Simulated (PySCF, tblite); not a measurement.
# C6H14AsB: geometry, infrared bands and NMR shifts

Aim: predict the infrared bands and NMR shifts of C6H14AsB (`[AsH3+][BH-](C1CC1)C1CC1`).

Computed with tblite 0.8.0 and PySCF 2.14.0, with density-fitted response routines of our own, on a single molecule in the gas phase. Atoms count from 0, in the outputs and in this text.

**1. The molecule as given**

22 atoms, charge 0, multiplicity 1; geometry from: force field or distance geometry start.

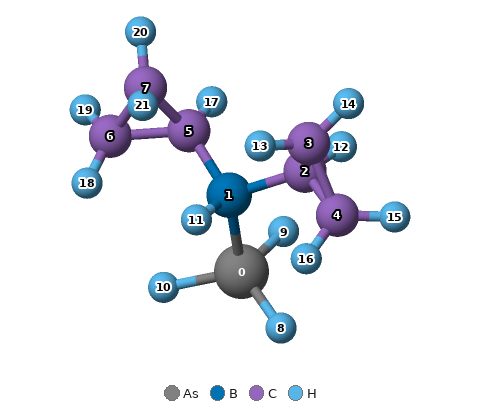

The starting geometry (arsenic grey, boron blue, carbon purple, hydrogen blue), atoms numbered.

**2. Relaxing the molecule with GFN2-xTB**

Job settings and geometry (Å):

```
{"job": {"kind": "relax", "xc": "GFN2-xTB", "basis": "xTB"}, "charge": 0, "multiplicity": 1}
As     0.128700    -2.464500    -0.068000
B      0.012700    -0.410300    -0.020000
C      1.322700     0.189500    -0.750000
C      1.777700     1.563300    -0.268500
C      2.565800     0.306900     0.109500
C     -1.317500     0.062000    -0.790000
C     -2.592200     0.055200     0.031600
C     -1.916800     1.376500    -0.303700
H      1.458700    -2.714300     0.711200
H      0.148400    -2.713600    -1.605700
H     -1.205100    -2.844800     0.673700
H     -0.017600    -0.082900     1.137900
H      1.496000    -0.002600    -1.820300
H      1.226700     1.995800     0.592800
H      2.264000     2.193200    -1.031800
H      3.516700     0.203700    -0.446600
H      2.473900     0.016000     1.172800
H     -1.453100    -0.156400    -1.868500
H     -2.498100    -0.231200     1.111100
H     -3.510200    -0.145600    -0.543800
H     -2.455000     1.956400    -1.090600
H     -1.436800     1.867100     0.562500
```

On the command line:

```sh
> OMP_NUM_THREADS=1 python probes_run.py task.json out
```

One launch serves the whole session: the jobs run in the order shown.

Standard output:

```text
step      E/eV     max force
  0    -637.74704    2.310
  1    -638.10181    1.894
  2    -638.68858    1.256
  3    -638.82951    0.954
  4    -639.16695    0.977
  5    -639.22346    0.593
  6    -639.31623    0.506
  7    -639.35910    0.470
  8    -639.40846    0.446
  9    -639.45114    0.452
 10    -639.50118    0.432
 11    -639.54634    0.379
 12    -639.57505    0.279
 13    -639.59557    0.317
 14    -639.62235    0.391
 15    -639.64905    0.432
 16    -639.67029    0.303
 17    -639.68484    0.198
 18    -639.69146    0.200
 19    -639.70335    0.245
 20    -639.71216    0.248
 21    -639.71813    0.167
 22    -639.72168    0.211
 23    -639.72598    0.204
 24    -639.73194    0.248
 25    -639.73808    0.224
 26    -639.74149    0.097
 27    -639.74302    0.078
 28    -639.74439    0.087
 29    -639.74619    0.098
 30    -639.74784    0.086
 31    -639.74903    0.071
 32    -639.74996    0.090
 33    -639.75105    0.107
 34    -639.75249    0.104
 35    -639.75396    0.091
 36    -639.75519    0.081
 37    -639.75639    0.084
 38    -639.75809    0.097
 39    -639.76060    0.149
 40    -639.76373    0.155
 41    -639.76680    0.127
 42    -639.76945    0.128
 43    -639.77220    0.147
 44    -639.77628    0.233
 45    -639.78208    0.263
 46    -639.78792    0.204
 47    -639.79234    0.142
 48    -639.79519    0.114
 49    -639.79624    0.224
 50    -639.80001    0.127
 51    -639.80237    0.064
 52    -639.80406    0.058
 53    -639.80496    0.060
 54    -639.80582    0.063
 55    -639.80694    0.069
 56    -639.80868    0.083
 57    -639.81109    0.109
 58    -639.81399    0.125
 59    -639.81696    0.125
 60    -639.81976    0.107
 61    -639.82249    0.115
 62    -639.82556    0.135
 63    -639.82952    0.186
 64    -639.83484    0.251
 65    -639.84138    0.253
 66    -639.84786    0.200
 67    -639.85189    0.214
 68    -639.85334    0.176
 69    -639.85679    0.102
 70    -639.85845    0.096
 71    -639.86059    0.088
 72    -639.86255    0.088
 73    -639.86475    0.098
 74    -639.86724    0.116
 75    -639.87066    0.135
 76    -639.87515    0.165
 77    -639.87846    0.150
 78    -639.88275    0.202
 79    -639.88598    0.142
 80    -639.89085    0.108
 81    -639.89433    0.105
 82    -639.89728    0.093
 83    -639.89888    0.072
 84    -639.89997    0.058
 85    -639.90065    0.047
 86    -639.90107    0.052
 87    -639.90132    0.047
 88    -639.90150    0.031
 89    -639.90164    0.023
 90    -639.90172    0.029
 91    -639.90180    0.029
 92    -639.90191    0.029
 93    -639.90210    0.040
 94    -639.90237    0.042
 95    -639.90267    0.036
 96    -639.90294    0.037
 97    -639.90322    0.039
 98    -639.90355    0.037
 99    -639.90393    0.042
100    -639.90431    0.039
101    -639.90466    0.053
102    -639.90500    0.045
103    -639.90528    0.030
104    -639.90546    0.028
105    -639.90557    0.029
106    -639.90571    0.026
107    -639.90590    0.032
108    -639.90615    0.035
109    -639.90639    0.031
110    -639.90659    0.026
111    -639.90670    0.017
112    -639.90676    0.014
113    -639.90680    0.012
114    -639.90682    0.010
115    -639.90684    0.007
```

Step by step: (not every step is listed)

| step | energy from step 0 (eV) | largest force (eV/Å) |
| --- | --- | --- |
| 0 | 0.0000 | 2.3102 |
| 1 | -0.3548 | 1.8944 |
| 2 | -0.9415 | 1.2563 |
| 3 | -1.0825 | 0.9541 |
| 4 | -1.4199 | 0.9769 |
| 5 | -1.4764 | 0.5926 |
| 6 | -1.5692 | 0.5059 |
| 7 | -1.6121 | 0.4703 |
| 8 | -1.6614 | 0.4457 |
| 18 | -1.9444 | 0.1997 |
| 28 | -1.9973 | 0.0870 |
| 38 | -2.0111 | 0.0973 |
| 48 | -2.0482 | 0.1139 |
| 58 | -2.0670 | 0.1246 |
| 68 | -2.1063 | 0.1759 |
| 78 | -2.1357 | 0.2023 |
| 88 | -2.1545 | 0.0309 |
| 98 | -2.1565 | 0.0369 |
| 108 | -2.1591 | 0.0353 |
| 110 | -2.1596 | 0.0261 |
| 111 | -2.1597 | 0.0167 |
| 112 | -2.1597 | 0.0139 |
| 113 | -2.1598 | 0.0124 |
| 114 | -2.1598 | 0.0100 |
| 115 | -2.1598 | 0.0075 |

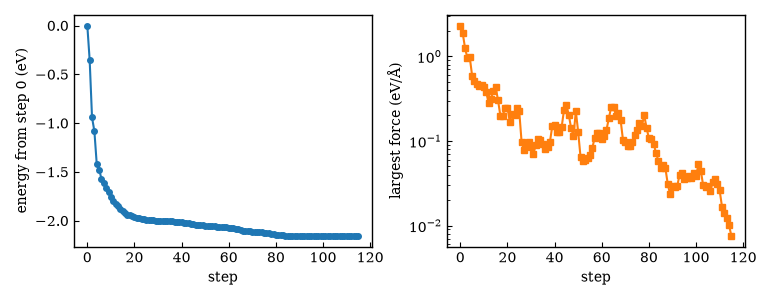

Energy and force, step by step.

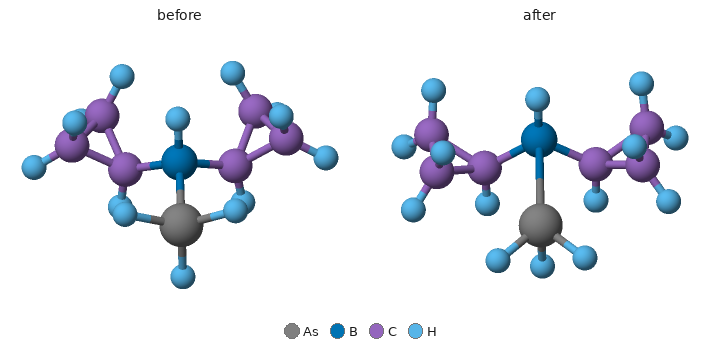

The geometry before (left) and after (right).

Distances of close pairs at the start and the end, largest changes first:

| bond | before (Å) | after (Å) | change (Å) |
| --- | --- | --- | --- |
| As0–B1 | 2.058 | 3.332 | +1.274 |
| As0–H10 | 1.573 | 1.499 | -0.074 |
| B1–C2 | 1.615 | 1.546 | -0.069 |
| As0–H9 | 1.558 | 1.490 | -0.068 |
| As0–H8 | 1.562 | 1.500 | -0.062 |
| B1–C5 | 1.608 | 1.546 | -0.062 |
| C3–C4 | 1.531 | 1.481 | -0.050 |
| C6–C7 | 1.521 | 1.481 | -0.040 |

The next job starts from the end point, and lists it.

**3. Harmonic vibrations with GFN2-xTB**

Job settings and geometry (Å):

```
{"job": {"kind": "ir", "xc": "GFN2-xTB", "basis": "xTB"}, "charge": 0, "multiplicity": 1}
As     0.113236    -2.470640     0.468351
B     -0.043876     0.826778     0.013871
C      1.315440     0.727594    -0.716560
C      2.524341     1.507278    -0.234415
C      2.477758     0.044462    -0.008044
C     -1.367299     0.591360    -0.750297
C     -2.475650    -0.204889    -0.074087
C     -2.660005     1.246932    -0.301804
H      1.213722    -3.487868     0.411944
H      0.128338    -2.403247    -1.020286
H     -0.879978    -3.590443     0.385781
H     -0.069597     1.067741     1.162302
H      1.303507     0.560585    -1.789856
H      2.390000     2.160174     0.614111
H      3.201314     1.895691    -0.981090
H      3.115224    -0.597065    -0.599390
H      2.310725    -0.312777     0.999389
H     -1.310216     0.430801    -1.823201
H     -2.301433    -0.544506     0.938408
H     -3.031493    -0.905419    -0.680949
H     -3.347622     1.570085    -1.069505
H     -2.616847     1.906758     0.551044
```

Standard output:

```text
mode    cm-1     km/mol
  1      16.1      0.18
  2      35.8      0.37
  3      51.3      0.30
  4      70.6      0.02
  5      73.9      0.03
  6      81.0      0.08
  7     106.6      0.23
  8     146.5      1.24
  9     151.9      0.11
 10     214.7      0.01
 11     314.4      0.20
 12     343.7      0.83
 13     364.9      0.00
 14     726.4    128.98
 15     789.4      0.08
 16     804.5      0.51
 17     852.1      1.02
 18     857.6      5.24
 19     869.5     21.81
 20     894.5      5.50
 21     902.2      2.06
 22     906.8      1.24
 23     959.2     46.99
 24    1003.9    227.24
 25    1012.3     27.65
 26    1034.3     12.81
 27    1035.5     98.64
 28    1042.8     90.32
 29    1046.8      1.07
 30    1061.7      7.33
 31    1064.0      1.81
 32    1079.4     20.05
 33    1112.9      2.25
 34    1114.6      2.64
 35    1119.4      4.88
 36    1130.3    176.72
 37    1160.5      0.04
 38    1162.3      0.15
 39    1255.4      5.68
 40    1265.4      1.93
 41    1348.5      0.06
 42    1374.9    118.45
 43    1432.2      0.96
 44    1432.3      0.74
 45    1477.8     21.93
 46    1480.2      0.06
 47    1940.8    790.04
 48    1948.9    617.23
 49    2007.1    565.31
 50    2604.5    112.62
 51    3011.0      4.90
 52    3016.9     76.17
 53    3051.1     27.80
 54    3052.8     44.38
 55    3069.4     18.41
 56    3071.0     21.88
 57    3082.5     43.32
 58    3083.1     36.28
 59    3100.7     24.91
 60    3102.0     76.27
```

Which atoms move in the most intense modes:

| cm⁻¹ | km/mol | atoms |
| --- | --- | --- |
| 726 | 129.0 | H11 56 %, B1 35 % |
| 1004 | 227.2 | H8 29 %, H10 29 %, H9 27 % |
| 1130 | 176.7 | B1 41 %, H17 15 %, H12 15 % |
| 1375 | 118.5 | C5 19 %, C2 19 %, B1 14 % |
| 1941 | 790.0 | H8 72 %, H10 27 % |
| 1949 | 617.2 | H10 71 %, H8 26 % |
| 2007 | 565.3 | H9 97 % |
| 2604 | 112.6 | H11 92 % |

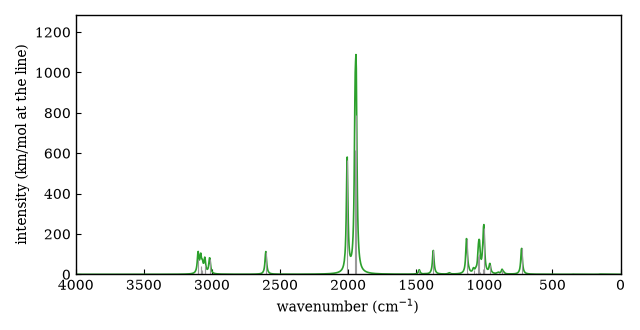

The infrared spectrum from these modes, unscaled. Lines are broadened to a width of 14 cm⁻¹ (Lorentzian).

The optimised geometry no longer has the bonds of the starting formula, so what follows describes that rearranged structure.

**4. Shielding tensors: PBE0/pcSseg-1**

Settings changed since step 3:

```diff
@@ -1,2 +1,2 @@
-{"job": {"kind": "ir", "xc": "GFN2-xTB", "basis": "xTB"}, "charge": 0, "multiplicity": 1}
+{"job": {"kind": "nmr", "xc": "PBE0", "basis": "pcSseg-1"}, "charge": 0, "multiplicity": 1}
 As     0.113236    -2.470640     0.468351
```

Level: GIAO PBE0/pcSseg-1 NMR shielding, non-relativistic, gas phase.

Standard output:

```text
coarse grid: 78200 points
cycle   1  E = -2496.7796475880  dE =  1.176e-02  |g| = 7.700e-01  |ddm| = 4.025e+00
cycle   2  E = -2496.7777514900  dE =  1.896e-03  |g| = 6.254e-01  |ddm| = 8.877e-01
cycle   3  E = -2496.8366618387  dE = -5.891e-02  |g| = 1.130e-01  |ddm| = 5.748e-01
cycle   4  E = -2496.8395239812  dE = -2.862e-03  |g| = 2.842e-02  |ddm| = 1.206e-01
cycle   5  E = -2496.8396769178  dE = -1.529e-04  |g| = 5.571e-03  |ddm| = 2.597e-02
cycle   6  E = -2496.8396829543  dE = -6.036e-06  |g| = 1.718e-03  |ddm| = 7.276e-03
final grid: 166744 points
cycle   7  E = -2496.8397226765  dE =  5.733e-07  |g| = 2.349e-03  |ddm| = 4.825e-03
cycle   8  E = -2496.8397213382  dE =  1.338e-06  |g| = 3.284e-03  |ddm| = 5.509e-03
cycle   9  E = -2496.8397241459  dE = -2.808e-06  |g| = 1.155e-04  |ddm| = 3.159e-03
cycle  10  E = -2496.8397241494  dE = -3.498e-09  |g| = 2.292e-05  |ddm| = 1.340e-04
cycle  11  E = -2496.8397241495  dE = -9.913e-11  |g| = 2.720e-06  |ddm| = 2.342e-05
converged SCF energy = -2496.8397241495

GIAO shielding tensors (ppm)
atom      isotropic    diamagn.    paramagn.     s11        s22        s33       span
  0 As    1965.568    2878.273    -912.705   1885.854   1983.395   2027.456    141.602
  1 B       18.142     190.356    -172.214    -65.312     13.577    106.160    171.472
  2 C      169.905     251.170     -81.265    120.111    174.338    215.266     95.155
  3 C      173.020     255.579     -82.559    148.783    175.055    195.224     46.441
  4 C      173.304     251.622     -78.318    146.056    177.258    196.598     50.542
  5 C      169.892     251.135     -81.243    120.129    174.304    215.242     95.113
  6 C      173.258     251.611     -78.353    146.015    177.210    196.548     50.533
  7 C      172.958     255.574     -82.616    148.753    174.958    195.161     46.408
  8 H       29.618      29.995      -0.377     21.782     24.096     42.976     21.193
  9 H       29.758      32.805      -3.047     23.918     25.468     39.887     15.968
 10 H       29.625      30.006      -0.381     21.783     24.108     42.986     21.203
 11 H       25.947      32.712      -6.765     18.977     28.915     29.948     10.970
 12 H       30.786      33.858      -3.072     25.234     29.321     37.802     12.567
 13 H       30.738      31.676      -0.938     24.793     27.804     39.617     14.824
 14 H       30.616      30.366       0.249     24.828     26.484     40.535     15.707
 15 H       30.779      31.200      -0.421     25.779     27.308     39.250     13.470
 16 H       30.954      32.290      -1.336     26.124     28.471     38.267     12.143
 17 H       30.785      33.853      -3.068     25.223     29.331     37.801     12.578
 18 H       30.953      32.281      -1.328     26.120     28.473     38.266     12.146
 19 H       30.765      31.173      -0.408     25.764     27.302     39.228     13.464
 20 H       30.618      30.364       0.254     24.816     26.500     40.539     15.723
 21 H       30.733      31.666      -0.933     24.803     27.794     39.604     14.801
```

Run time: 1.9 min. Hardware: 1 thread of Arm Neoverse N1, shared host; peak memory 1.1 GiB.

Shifts follow as δ = σ(reference) − σ, with reference shieldings (ppm) from runs at the same level and on the same kind of geometry: ¹H TMS 31.72, ¹³C TMS 186.9, ¹¹B BF3·OEt2 100.1, ⁷⁵As AsH3 1989. The references are single molecules in the gas phase. Shifts against hydride references such as AlH4− lie on their own scale. Each atom is listed at this fixed geometry, with no averaging over motion; a spectrum would average atoms that exchange fast.

| atoms | σ (ppm) | δ (ppm) |
| --- | --- | --- |
| C5 | 169.9 | 17.0 |
| C2 | 169.9 | 17.0 |
| C7 | 173.0 | 14.0 |
| C3 | 173.0 | 13.9 |
| C6 | 173.3 | 13.7 |
| C4 | 173.3 | 13.6 |
| H11 | 25.95 | 5.77 |
| H8 | 29.62 | 2.10 |
| H10 | 29.63 | 2.09 |
| H9 | 29.76 | 1.96 |
| H14 | 30.62 | 1.10 |
| H20 | 30.62 | 1.10 |
| H21 | 30.73 | 0.98 |
| H13 | 30.74 | 0.98 |
| H19 | 30.76 | 0.95 |
| H15 | 30.78 | 0.94 |
| H17 | 30.78 | 0.93 |
| H12 | 30.79 | 0.93 |
| H18 | 30.95 | 0.76 |
| H16 | 30.95 | 0.76 |
| As0 | 1966 | 23 |
| B1 | 18.1 | 81.9 |

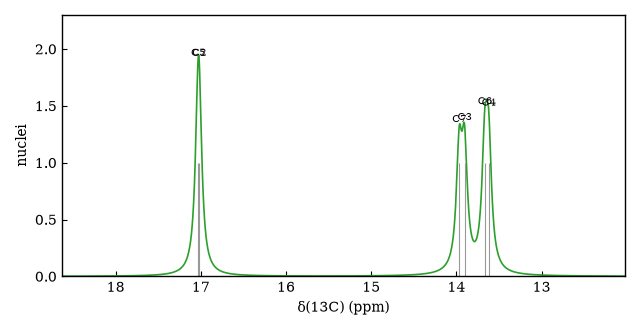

¹³C lines at the computed shifts, without couplings. Lines are broadened to a width of 0.08 ppm (Lorentzian).

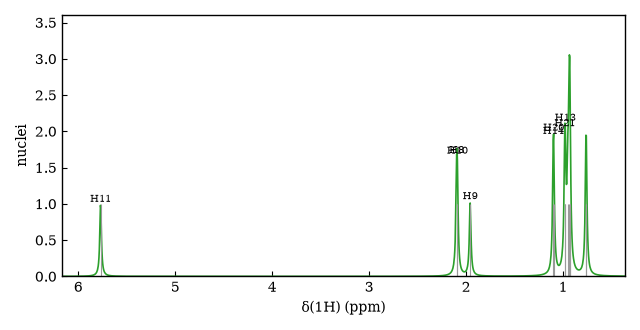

¹H lines at the computed shifts, without couplings. Lines are broadened to a width of 0.02 ppm (Lorentzian).

Charges from the same density, by scheme (e):

| atoms | Mulliken | IAO | Hirshfeld | ESP fit |
| --- | --- | --- | --- | --- |
| As0 | -0.17 | 0.09 | 0.14 | -0.07 |
| B1 | 0.44 | 0.12 | 0.13 | -0.04 |
| C2 | -0.47 | -0.27 | -0.12 | 0.05 |
| C3 | -0.18 | -0.27 | -0.08 | -0.47 |
| C4 | -0.22 | -0.27 | -0.08 | -0.16 |
| C5 | -0.47 | -0.27 | -0.12 | 0.07 |
| C6 | -0.22 | -0.27 | -0.08 | -0.16 |
| C7 | -0.18 | -0.27 | -0.08 | -0.48 |

Hirshfeld charges:

As0 0.14; B1 0.13; C2 -0.12; C3 -0.08; C4 -0.08; C5 -0.12; C6 -0.08; C7 -0.08; H8 -0.03; H9 -0.03; H10 -0.03; H11 -0.07; H12 0.04; H13 0.05; H14 0.05; H15 0.05; H16 0.04; H17 0.04; H18 0.04; H19 0.05; H20 0.05; H21 0.05

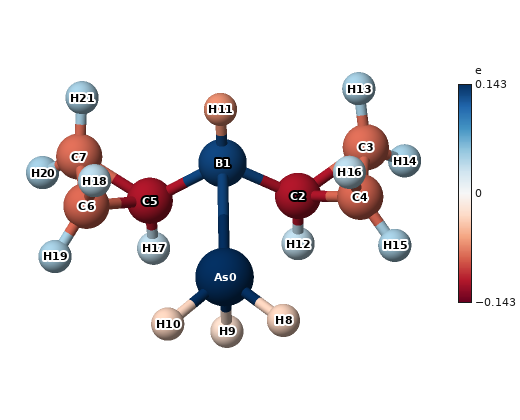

Hirshfeld charges, as colours on the atoms.

Mayer bond orders: As0–B1 0.03, B1–C2 0.99, C2–C3 0.93, C3–C4 1.00, B1–C5 0.99, C5–C6 0.92, C6–C7 1.00, C4–C2 0.92, C7–C5 0.93.

Ring of atoms C2, C3, C4: NICS(0) -43.6, NICS(1) -7.8, NICS(1)zz -22.7 ppm (means of both faces).

In rings of three or four atoms NICS is ruled by the nearby σ bonds, so it says little on aromaticity.

Ring of atoms C5, C6, C7: NICS(0) -43.6, NICS(1) -7.8, NICS(1)zz -22.7 ppm (means of both faces).

In rings of three or four atoms NICS is ruled by the nearby σ bonds, so it says little on aromaticity.

Orbitals, density, ELF and potential are computed afterwards from the orbital file.

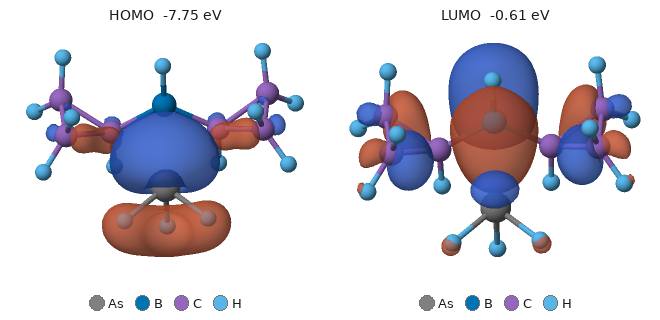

PBE0/pcSseg-1 orbitals near the gap, drawn at the value that encloses 70 % of each; the two colours are the two signs.

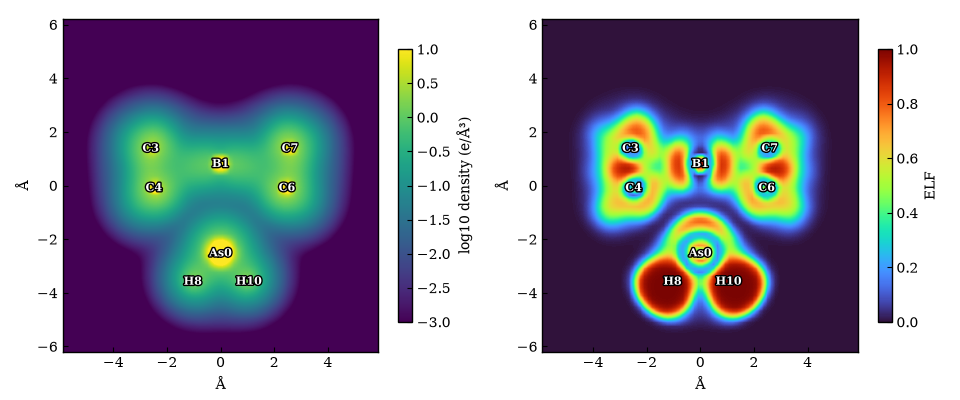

Density (left) and ELF (right) in a plane through or near 8 of the atoms.

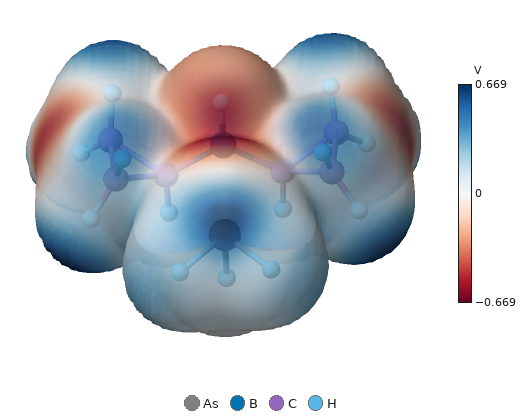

The potential that a unit positive charge feels on the 0.002 e/bohr³ surface, from -0.51 to 0.67 V.

**5. What came out**

| quantity | value |
| --- | --- |
| strongest single infrared mode (GFN2-xTB) | 1941 cm⁻¹, 790 km/mol |
| zero-point energy (GFN2-xTB) | 110.0 kcal/mol |
| ¹³C shifts against TMS (PBE0/pcSseg-1) | 17.0, 17.0, 14.0, 13.9, 13.7, 13.6 ppm |
| ¹H shifts against TMS (PBE0/pcSseg-1) | 5.77, 2.10, 2.09, 1.96, 1.10, 1.10, 0.98, 0.98, 0.95, 0.94, 0.93, 0.93, 0.76, 0.76 ppm |
| ⁷⁵As shifts against AsH3 (PBE0/pcSseg-1) | 23 ppm |
| ¹¹B shifts against BF3·OEt2 (PBE0/pcSseg-1) | 81.9 ppm |
| surface potential, least and greatest | -0.51 V and 0.67 V |

What this shows: The optimisation took 115 steps and gained 2.160 eV; among the close pairs (by a distance rule), As0–B1 changed most, from 2.058 to 3.332 Å. All 60 modes are real, so the xTB geometry is a minimum. The strongest single mode, at 1941 cm⁻¹, moves mainly H8. GFN2-xTB is a fitted tight-binding method: band positions and strengths are rough. Its intensities can rank the bands wrongly. The structure rearranged or came apart on optimisation; the results belong to the end geometry, not to the formula as drawn. Shifts at one fixed geometry are not the observed spectrum, which averages over the motion. At PBE0/pcSseg-1: Shielding is most anisotropic at B1 (span 171 ppm, paramagnetic term -172 ppm). At PBE0/pcSseg-1, counted by nearest atom on the grid, the HOMO lies on As0 55 %; H8, H10 about 10 % each, the LUMO on B1 46 %; H11 10 %. Spin-orbit coupling is left out, which matters for shieldings and couplings at and beside the heavy atoms.
